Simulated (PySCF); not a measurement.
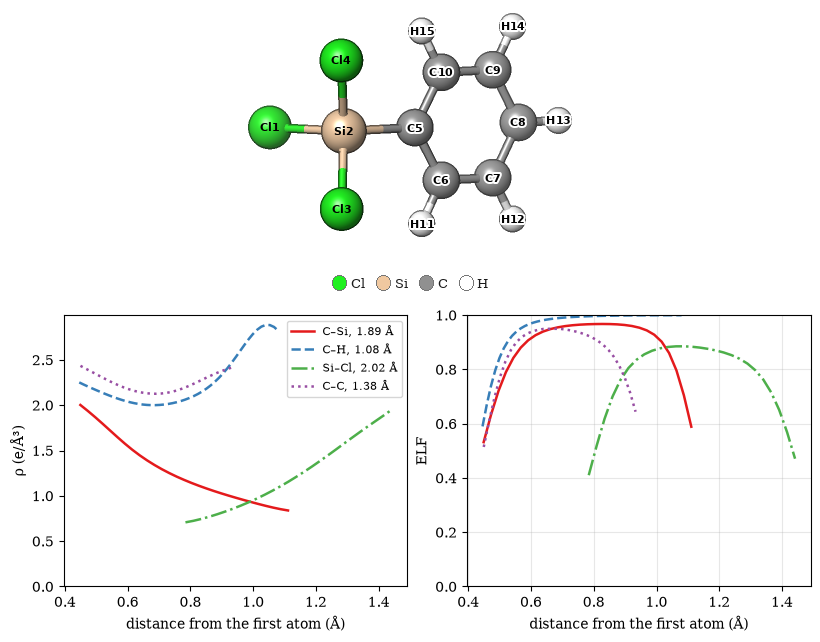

Figure 1: C₆H₅Cl₃Si (SMILES Cl[Si](Cl)(Cl)c1ccccc1). Electron density and electron localisation function along straight lines between neighbouring atoms. The curves leave out the atomic cores. The structure is drawn too.

Geometry: GFN2-xTB.

All numbers below come from WP04/pcSseg-1, SCF density, in a chloroform solvent model, non-relativistic (PySCF 2.14.0).

```xyz
15

Cl   -3.0002   -0.4652   -2.0422
Si   -2.4252   -0.2791   -0.1082
Cl   -2.9865   -1.9415    0.8994
Cl   -3.3570    1.3269    0.6954
C    -0.5497   -0.0612   -0.0074
C     0.2953   -1.1669    0.0867
C     1.6681   -1.0104    0.1339
C     2.2250    0.2565    0.0870
C     1.4009    1.3653   -0.0063
C     0.0282    1.2075   -0.0534
H    -0.1289   -2.1592    0.1269
H     2.3052   -1.8792    0.2082
H     3.2972    0.3792    0.1240
H     1.8289    2.3562   -0.0422
H    -0.6055    2.0791   -0.1238
```

Q: What can be read from the curves?

A: C–Si (1.89 Å): the density is about 0.98 e/Å³ at the midpoint; the ELF peaks at about 0.95 between the atoms; a covalent bond.
C–H (1.08 Å): ρ is about 2.1 e/Å³ halfway; the ELF climbs to about 1 towards the hydrogen, as it does in any bond to H; a covalent bond by its length.
Si–Cl (2.02 Å): the density is about 0.97 e/Å³ at the midpoint; the ELF peaks at about 0.90 between the atoms; a shared but strongly polarised pair.
C–C (1.38 Å): ρ at the midpoint is about 2.1 e/Å³; the ELF peaks at about 0.95 between the atoms; a covalent bond.

The WP04/pcSseg-1 NMR shielding run behind this (15 atoms in its input) took 65 s (wall time) on one thread of Arm Neoverse V1, with a peak memory of 1.2 GiB. The host was shared with other jobs.
